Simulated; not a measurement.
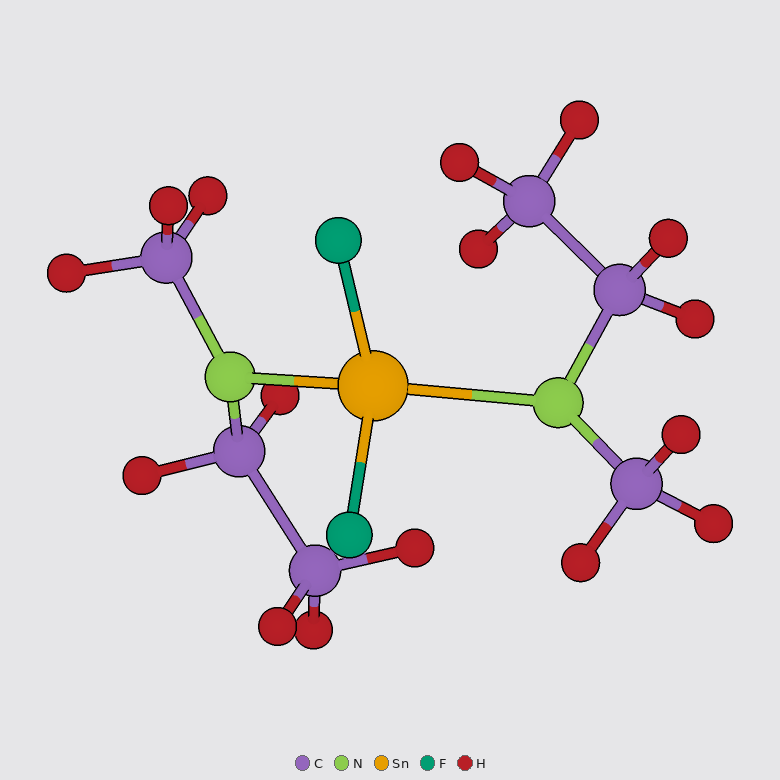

Source: calculation with the program.

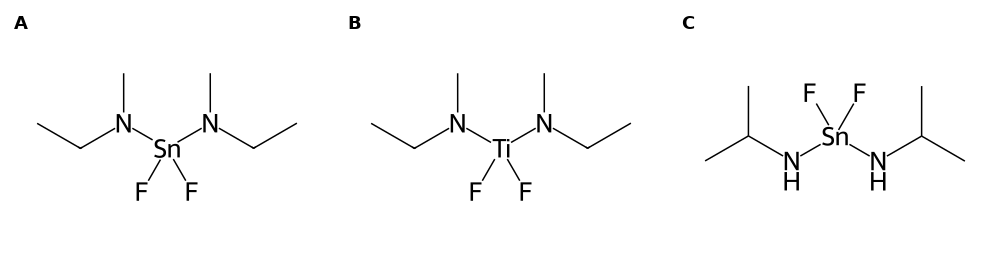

> The first picture shows one of the molecules drawn in the second. Which?

A, `CC[N](C)[Sn]([F])([F])[N](C)CC`.

Cost: 3 timed runs behind this (inputs of 27 atoms) needed 20 to 69 s of wall time each, on one NVIDIA H100 GPU, with 11 threads of AMD EPYC 7R13. The hosts were shared, and the program was a development build.
